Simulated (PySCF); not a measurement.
Geometry relaxation, with input and output: C$_{4}$H$_{5}$O

- system: C$_{4}$H$_{5}$O, multiplicity 2, SMILES [CH]=CC(C)=O
- method: PBE0-D3(BJ)/def2-SVP geometry optimisation, gas phase (PySCF 2.14.0)

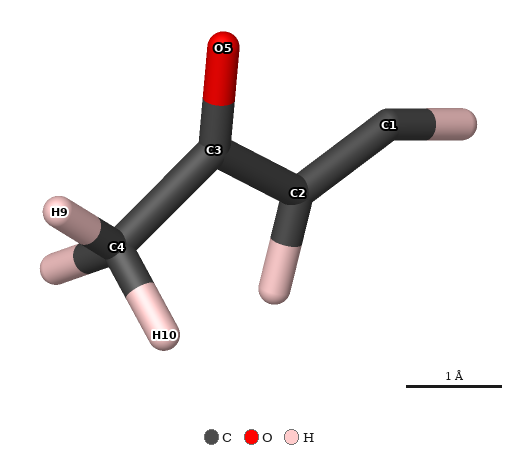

*The input geometry (stick view, seen at a tilt; atoms are numbered from 1 in the order of the input).*

Bond lengths as drawn: C–C 1.29 to 1.51 Å, C–H 1.06 to 1.10 Å and C–O 1.20 Å.

## Input
```
{"job": {"xc": "PBE0", "basis": "def2-SVP", "d3": "d3bj", "grid": 1, "kind": "geom"}, "charge": 0, "multiplicity": 2}
C     -2.007568    -0.149959     0.110656
C     -0.783770    -0.286753    -0.286710
C      0.389668     0.335156     0.405341
C      1.703816     0.019854    -0.264688
O      0.299954     1.015933     1.393064
H     -3.008817    -0.423242    -0.113284
H     -0.494496    -0.871327    -1.167602
H      1.858899    -1.057510    -0.275617
H      2.519811     0.499694     0.268577
H      1.684495     0.371572    -1.294536
```

The first line tells a small driver script what to run in PySCF; the rest is the geometry in Å.

Run as:
```bash
OMP_NUM_THREADS=1 python <driver script> task.json out
```

## What the program printed
```
step   0  E = -230.10936467  max force = 0.023473
step   1  E = -230.11172171  max force = 0.002156
step   2  E = -230.11174165  max force = 0.000427
step   3  E = -230.11174166  max force = 0.000498
step   4  E = -230.11174344  max force = 0.000520
step   5  E = -230.11174568  max force = 0.000340
optimisation converged
```

## Trajectory as extended XYZ (Å, eV, eV/Å), 6 frames, from step=0 to step=5
```
10
Properties=species:S:1:pos:R:3:forces:R:3 step=0 energy=-6261.59475
C    -2.0076   -0.1500    0.1107   -0.3776   0.4306   0.6797
C    -0.7838   -0.2868   -0.2867    1.2070  -0.0418  -0.2560
C     0.3897    0.3352    0.4053    0.2410  -0.0741  -0.1559
C     1.7038    0.0198   -0.2647   -0.1776   0.2723   0.4117
O     0.2999    1.0159    1.3931   -0.0766   0.1349   0.2088
H    -3.0088   -0.4232   -0.1133   -0.9373  -0.3067  -0.2831
H    -0.4945   -0.8713   -1.1676   -0.2427  -0.2126  -0.2629
H     1.8589   -1.0575   -0.2756    0.0810  -0.4492  -0.0808
H     2.5198    0.4997    0.2686    0.2688   0.1688   0.1965
H     1.6845    0.3716   -1.2945    0.0140   0.0778  -0.4580
10
Properties=species:S:1:pos:R:3:forces:R:3 step=1 energy=-6261.65889
C    -2.0238   -0.1334    0.1416   -0.1109  -0.0189  -0.0081
C    -0.7863   -0.2869   -0.2843   -0.0592  -0.0579  -0.0742
C     0.4003    0.3280    0.3933    0.0257   0.0589   0.0794
C     1.7297    0.0350   -0.2515    0.0378  -0.0405  -0.0626
O     0.2936    1.0083    1.3856   -0.0033  -0.0257  -0.0324
H    -3.0295   -0.4510   -0.1441    0.1091   0.0290   0.0240
H    -0.5926   -0.8952   -1.1848   -0.0015   0.0173   0.0238
H     1.9067   -1.0536   -0.2773    0.0018   0.0347   0.0051
H     2.5349    0.5292    0.3048   -0.0062   0.0075   0.0118
H     1.7299    0.3817   -1.2986    0.0067  -0.0045   0.0332
10
Properties=species:S:1:pos:R:3:forces:R:3 step=2 energy=-6261.65943
C    -2.0258   -0.1434    0.1295   -0.0023  -0.0093  -0.0088
C    -0.7873   -0.2945   -0.2949   -0.0005   0.0153   0.0220
C     0.3954    0.3238    0.3941   -0.0076  -0.0031  -0.0063
C     1.7325    0.0435   -0.2437   -0.0018  -0.0034  -0.0016
O     0.2778    0.9961    1.3896   -0.0014  -0.0015   0.0011
H    -3.0277   -0.4612   -0.1588    0.0091   0.0029   0.0005
H    -0.5872   -0.8982   -1.1953    0.0016  -0.0064  -0.0114
H     1.9192   -1.0424   -0.2704    0.0057   0.0029   0.0016
H     2.5274    0.5437    0.3226   -0.0068  -0.0008   0.0005
H     1.7384    0.3944   -1.2884    0.0041   0.0035   0.0024
10
Properties=species:S:1:pos:R:3:forces:R:3 step=3 energy=-6261.65943
C    -2.0269   -0.1584    0.1124    0.0256   0.0010   0.0032
C    -0.7853   -0.3020   -0.3054    0.0111   0.0151   0.0200
C     0.3888    0.3189    0.3965   -0.0038  -0.0110  -0.0171
C     1.7337    0.0551   -0.2329   -0.0151   0.0054   0.0137
O     0.2590    0.9816    1.3968   -0.0012   0.0036   0.0062
H    -3.0258   -0.4772   -0.1811   -0.0231  -0.0093  -0.0122
H    -0.5765   -0.8998   -1.2080    0.0033  -0.0009  -0.0050
H     1.9323   -1.0284   -0.2625    0.0044  -0.0067  -0.0014
H     2.5178    0.5607    0.3435   -0.0026  -0.0013  -0.0007
H     1.7455    0.4117   -1.2753    0.0013   0.0040  -0.0068
10
Properties=species:S:1:pos:R:3:forces:R:3 step=4 energy=-6261.65948
C    -2.0279   -0.1794    0.0904    0.0227   0.0033   0.0050
C    -0.7817   -0.3102   -0.3175    0.0133   0.0122   0.0117
C     0.3803    0.3155    0.3996   -0.0013  -0.0097  -0.0127
C     1.7340    0.0688   -0.2175   -0.0122   0.0082   0.0145
O     0.2348    0.9700    1.4033    0.0012   0.0039   0.0058
H    -3.0220   -0.5027   -0.2139   -0.0267  -0.0125  -0.0137
H    -0.5600   -0.8992   -1.2230    0.0027   0.0009  -0.0003
H     1.9453   -1.0121   -0.2510   -0.0004  -0.0081  -0.0027
H     2.5058    0.5793    0.3710    0.0021  -0.0003  -0.0006
H     1.7541    0.4324   -1.2573   -0.0014   0.0021  -0.0072
10
Properties=species:S:1:pos:R:3:forces:R:3 step=5 energy=-6261.65954
C    -2.0281   -0.1798    0.0899    0.0147   0.0025   0.0055
C    -0.7814   -0.3097   -0.3168    0.0086   0.0084   0.0070
C     0.3804    0.3160    0.4003   -0.0025  -0.0072  -0.0082
C     1.7336    0.0687   -0.2175   -0.0070   0.0078   0.0132
O     0.2353    0.9706    1.4040    0.0011   0.0013   0.0018
H    -3.0218   -0.5039   -0.2157   -0.0175  -0.0095  -0.0108
H    -0.5589   -0.8985   -1.2222    0.0023   0.0011  -0.0005
H     1.9444   -1.0123   -0.2511   -0.0008  -0.0054  -0.0025
H     2.5059    0.5789    0.3704    0.0024  -0.0003  -0.0005
H     1.7531    0.4323   -1.2574   -0.0014   0.0013  -0.0048
```

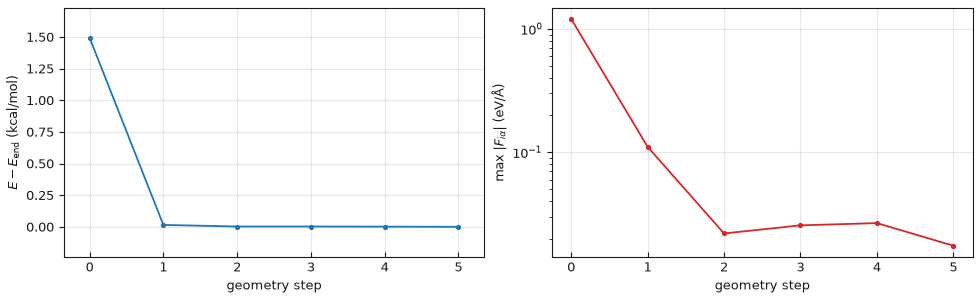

*Progress of the relaxation, step by step (steps are counted from 0).*

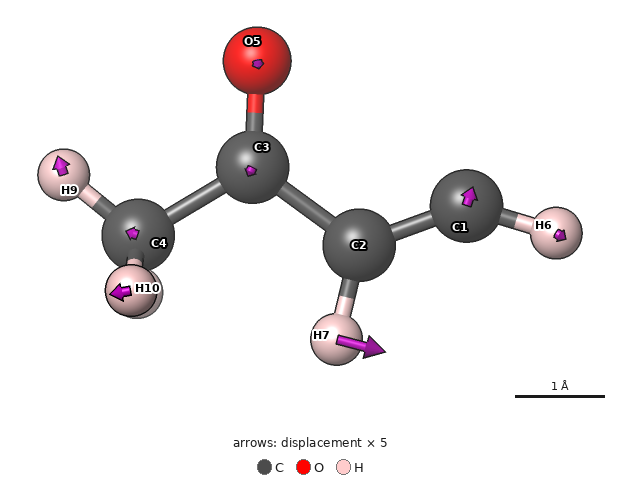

*The starting structure with the displacements as pink arrows, magnified 5 times (ball-and-stick view, seen at a tilt). The two geometries are laid on each other by the best rigid fit.*

After 5 geometry steps the energy has fallen by 1.49 kcal/mol. Largest force component: 1.2 eV/Å at the start, 0.018 eV/Å at the end. The largest move after the best rigid fit is that of H7, 0.12 Å. By element the largest moves are H 0.12 Å, C 0.05 Å, O 0.02 Å. Distances before and after: C1–H6 1.062 → 1.089 Å, C1–C2 1.294 → 1.318 Å, C4–H10 1.088 → 1.102 Å, C2–H7 1.096 → 1.103 Å. Among the angles that change: C2–C1–H6 143.1° → 138.4°, C3–C2–H7 112.7° → 117.3°, C1–C2–H7 123.6° → 119.8°. (Atoms are counted from 1 in the order of the input.)

## Summary

```tsv
quantity	value
outcome	converged
total energy	−230.111746 hartree
⟨S²⟩	0.772
dipole moment	3.27 D
point group	Cs
hardware	1 CPU thread, shared host
wall time	38 s
peak memory	0.4 GiB
```

Hardware used: one thread of Arm Neoverse N1. The machine was shared with other jobs.
